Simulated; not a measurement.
# Layer-resolved density of states of La/Ir(111)

The density of states of La/Ir(111), projected onto the atoms of each layer (PBE, 6 × 6 k-points in the plane). Symbols along the top name the layers, the dashed line is the Fermi level. The brightest or darkest 1 % of values share one colour.

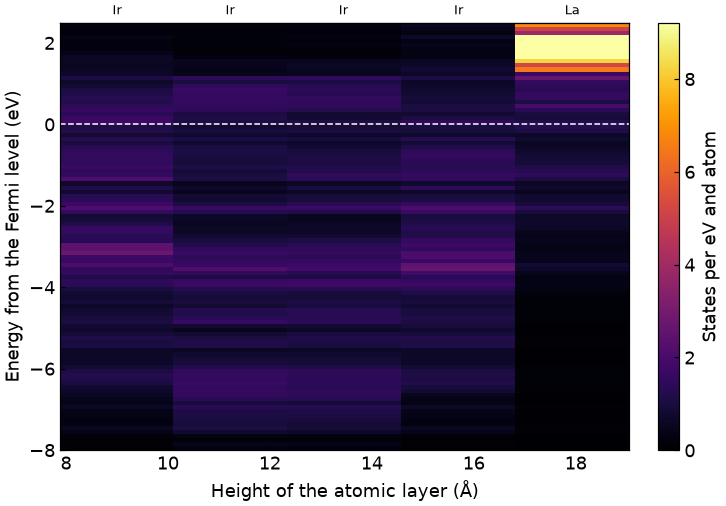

Within 1 eV of the Fermi level the Ir layer at 9.0 Å has the most states, 1.30 per eV and atom, and several layers, among them the Ir one at 15.7 Å, the fewest, 1.05. There is one La atom to 25.5 Å² of surface. La sits on the upper face alone, in fcc hollows; whether it would rather sit elsewhere isn't told here. The lower face is bare. Only some of the empty bands were computed, so the map stops below the last of them and may lack states near its top. Spin–orbit coupling is left out.

The run (relaxation of atoms and DOS, PBE, LaIr16, 17 atoms, k-mesh 6×6×1, cutoff 420 eV) took 4.4 min on 4 threads of Arm Neoverse V1, shared host.
